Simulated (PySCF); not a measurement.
## A study: CCl$_{4}$, SMILES `ClC(Cl)(Cl)Cl`

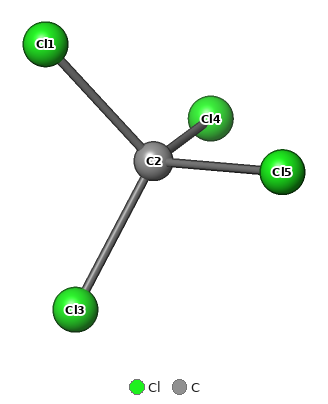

The molecule, with its atoms numbered as below. No frequency check shows the geometry to be a minimum.

Cartesian coordinates (Å):

```
Cl1      1.0215   -1.4215    0.2556
C2       0.0002   -0.0000    0.0001
Cl3      1.0212    1.4217   -0.2557
Cl4     -1.0214   -0.2558   -1.4214
Cl5     -1.0214    0.2556    1.4214
```

## 1. Bonding charge

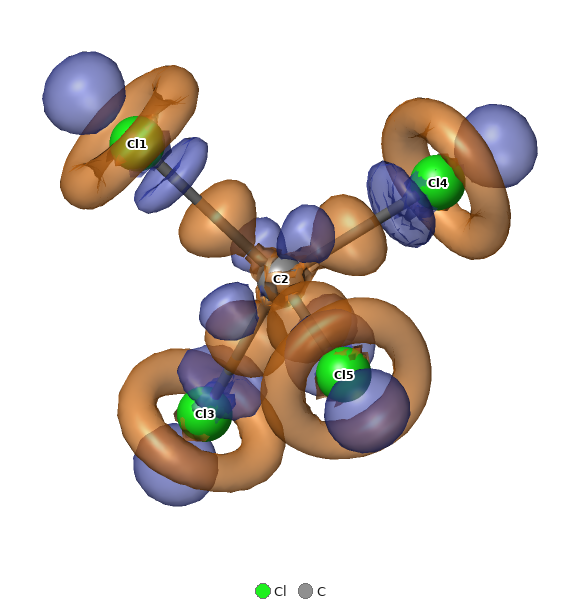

Deformation density (molecule less spherical, spin-averaged free atoms at the same positions), surfaces at ±0.1 e/Å³; orange: gain, blue: loss.

PySCF calculation, PBE/def2-TZVP, gas phase; geometry: GFN2-xTB.

> How much density has each bond gained at its critical point, relative to the free atoms?

Cl1–C2, C2–Cl5, C2–Cl3 and C2–Cl4: +0.25 e/Å³ at the bond critical point (bond length 1.77 Å, Mayer order 1.2). In all, 1.1 electrons gather in the regions of gain relative to the promolecule.

> Where do the Hirshfeld charges lie?

The highest Hirshfeld charge is on C2 (+0.09 e), the lowest on Cl1, Cl3, Cl4 and Cl5 (−0.02 e).

| atom | charge (e) |
| --- | --- |
| Cl1 | −0.02 |
| C2 | +0.09 |
| Cl3 | −0.02 |
| Cl4 | −0.02 |
| Cl5 | −0.02 |

## 2. Bond critical points

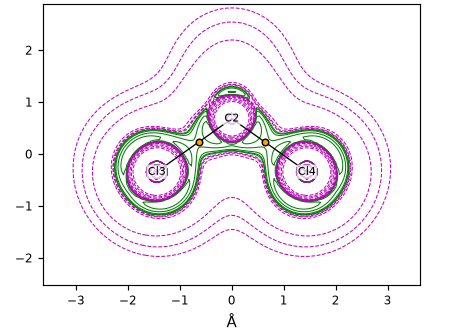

Negative Laplacian of the density (−∇²ρ) in the plane of C2, Cl3 and Cl4 (solid green lines positive, dashed magenta lines negative, contours at ±0.02 to ±8 a.u.), with bond paths and bond critical points (dots).

> Sort the bonds in the plane by the sign of ∇²ρ at their critical points.

Concentrated (∇²ρ < 0): C2–Cl3 and C2–Cl4 (−0.24 a.u.). At none is it depleted.

> Where along C2–Cl3 does the critical point lie?

0.79 Å from C2 and 0.98 Å from Cl3.

## 3. Local ionisation energy

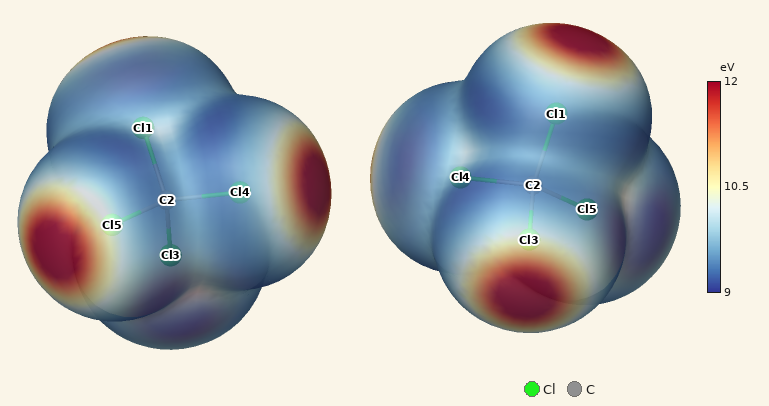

Average local ionisation energy on the surface of electron density 0.001 a.u. (back view left, front view right).

> Where are the most loosely bound electrons on this surface?

The lowest value is 9.2 eV, 2.1 Å from Cl4, and at like points elsewhere. For comparison, the highest occupied orbital lies at −7.6 eV.

## 4. In an electric field

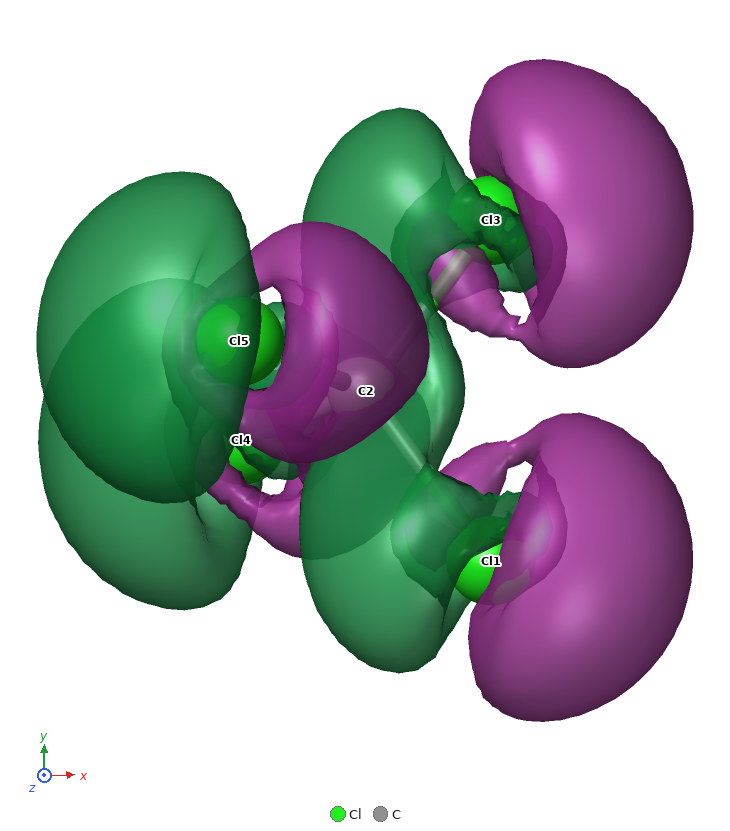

Change of the electron density in a uniform field of 0.21 V/Å, surfaces at ±0.001 e/Å³ (green: gain, purple: loss).

Method: PBE/def2-TZVP; geometry: GFN2-xTB; program: PySCF. A basis without diffuse functions makes polarisabilities too small.

> Along which Cartesian direction does the field point?

Along +x: electrons gather on the −x side, against the field.

> What dipole is induced, and what polarisability does it imply?

The induced dipole is 0.63 D (along the field); α along this axis, from the fields in both directions, is 62 bohr³ (9.1 Å³).

> Which atoms gain and lose the most charge?

Electrons gather most on Cl4 and Cl5 alike (Hirshfeld charge changes by −0.014 e) and leave Cl1 and Cl3 alike most (+0.014 e); 0.056 electrons are displaced in all.

The PySCF runs shown took 14 s and 43 s on 1 thread of Intel(R) Xeon(R) Platinum 8488C (Sapphire Rapids), with other jobs on the host.
